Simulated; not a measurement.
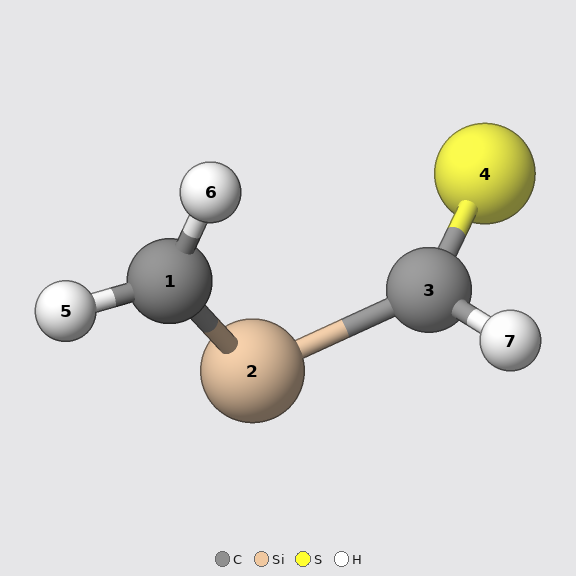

Charge −1, singlet. The geometry was computed by an optimisation with PBE0-D4/def2-TZVPD. No frequency run is at hand to confirm it as a minimum.

List the bonds and their lengths.

```json
{"bond": "C1–Si2", "length (Å)": "1.747"}
{"bond": "C1–H5", "length (Å)": "1.089"}
{"bond": "C1–H6", "length (Å)": "1.089"}
{"bond": "Si2–C3", "length (Å)": "1.887"}
{"bond": "C3–S4", "length (Å)": "1.646"}
{"bond": "C3–H7", "length (Å)": "1.101"}
```

Run time: the PBE0-D4/def2-TZVPD run behind this (7 atoms in its input) took 1.8 min (wall time) on 2 threads of Arm Neoverse V2. The host was shared with other jobs. The program was a development build.
